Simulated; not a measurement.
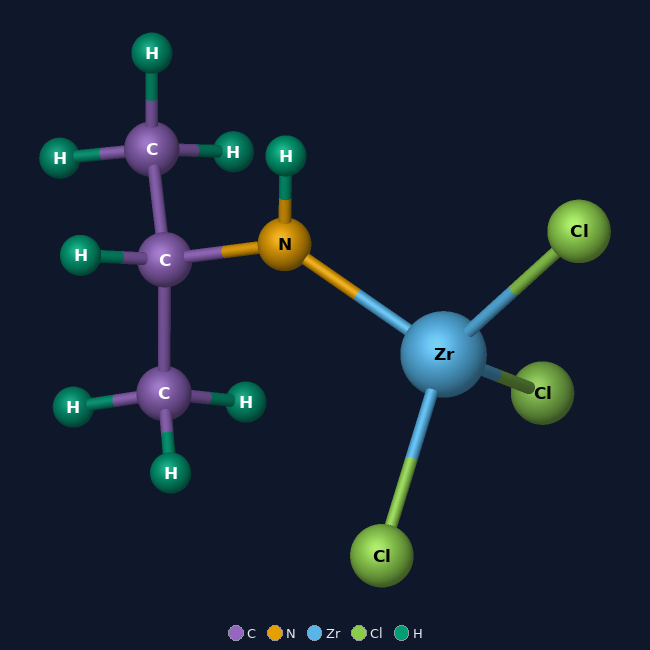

The structure as it stands in the input.

Input:

```yaml
crystal:
  periodic: [false, false, false]
  atoms:
    - {symbol: C, position_ang: [0.979598, 1.089566, 0.362041]}
    - {symbol: C, position_ang: [0.524619, -0.319398, 0.697146]}
    - {symbol: C, position_ang: [1.458441, -1.362352, 0.103762]}
    - {symbol: N, position_ang: [-0.841693, -0.525506, 0.228568]}
    - {symbol: Zr, position_ang: [-2.122432, 0.588760, -0.802512]}
    - {symbol: Cl, position_ang: [-2.593184, 2.546370, 0.408618]}
    - {symbol: Cl, position_ang: [-1.151577, 1.158671, -2.865032]}
    - {symbol: Cl, position_ang: [-4.015659, -0.755830, -1.070019]}
    - {symbol: H, position_ang: [0.324060, 1.839000, 0.813146]}
    - {symbol: H, position_ang: [1.001388, 1.243543, -0.721676]}
    - {symbol: H, position_ang: [1.988965, 1.263921, 0.738136]}
    - {symbol: H, position_ang: [0.529717, -0.427832, 1.790576]}
    - {symbol: H, position_ang: [2.472700, -1.235686, 0.490069]}
    - {symbol: H, position_ang: [1.128813, -2.374608, 0.351320]}
    - {symbol: H, position_ang: [1.487215, -1.269189, -0.984770]}
    - {symbol: H, position_ang: [-1.170991, -1.459419, 0.460635]}
basis:
  gaussian: {orbitals: def2-SVP}
hamiltonian: {xc: {name: r2SCAN}}
md: {timestep: 2 fs, n_steps: 30, ensemble: nve, temperature: 1500, initial_velocities: maxwell_boltzmann, seed: 880}
```

Command:

```sh
dft run in.yaml --threads 4 --pin off --events-out ev --progress --plain --max-ram 66560MiB --backend cuda --devices 0, --max-vram 37GiB
```

What the program printed (its end):

```
mean field -43566.81048773 eV, -1601.0507547793 hartree, gradient 2.9e-5 eV, S^2 0.000000; 1 other end points of the search recorded, 0 dependent functions left out
the calculation of the forces begins
reference -43566.81051901 eV, -1601.0507559287 hartree; 48, 48 occupied and 133, 133 virtual orbitals, 1973 factors
md step    30: t =    60.00 fs  T =   592.7 K  F+E_penalty+E_count = -43566.81048773 eV  E_kin = 1.072551 eV  conserved = -43565.73793648 eV  (35 SCF iters)
Total energy: -43566.81051901 eV, -1601.0507559287 hartree
Atom 0 at     0.689942     1.079471     0.589104 Å, force     0.927416     1.714154    -3.275135 eV/Å
Atom 1 at     0.440731    -0.412771     0.694294 Å, force    -0.244431     0.326159    -0.085549 eV/Å
Atom 2 at     1.559974    -1.256371     0.025229 Å, force    -0.231698    -1.128222     4.347702 eV/Å
Atom 3 at    -0.907145    -0.626105     0.153086 Å, force     0.098437    -1.496936     0.335860 eV/Å
Atom 4 at    -2.019976     0.476947    -1.018167 Å, force    -2.570919     1.980044     1.793431 eV/Å
Atom 5 at    -2.782348     2.583123     0.521425 Å, force     0.936367    -1.821674    -1.489555 eV/Å
Atom 6 at    -0.881887     1.328845    -2.964815 Å, force    -0.369155    -0.382437     0.314898 eV/Å
Atom 7 at    -4.214732    -0.646960    -0.562019 Å, force     1.515800     0.491400    -0.796229 eV/Å
Atom 8 at    -0.087980     1.737748     1.068560 Å, force     0.757648    -0.588749     0.040666 eV/Å
Atom 9 at     0.641280     1.401413    -0.635636 Å, force     0.088696    -0.813988     2.880204 eV/Å
Atom 10 at     1.767552     1.355224     0.835726 Å, force    -1.251318    -0.107375     0.101535 eV/Å
Atom 11 at     0.378456    -0.635370     1.776208 Å, force     0.195930    -0.291759    -0.016956 eV/Å
Atom 12 at     2.488812    -1.000876     0.681104 Å, force    -1.072513    -0.648459    -1.439664 eV/Å
Atom 13 at     1.308640    -2.373888     0.160226 Å, force     0.497212     1.412989    -0.239022 eV/Å
Atom 14 at     1.674917    -1.037606    -0.988482 Å, force     0.408680     0.591775    -2.094839 eV/Å
Atom 15 at    -1.362024    -1.486283     0.545429 Å, force     0.313849     0.763077    -0.377346 eV/Å
Dipole moment:     0.891320    -0.810982     0.050615 e Å
```

The run converged.

Time and hardware: the run behind this (16 atoms in its input) took 63 s of wall time on one NVIDIA H100 GPU, with 4 threads of AMD EPYC 7R13. The host and GPU were shared, so the time is rough. The program was a development build.
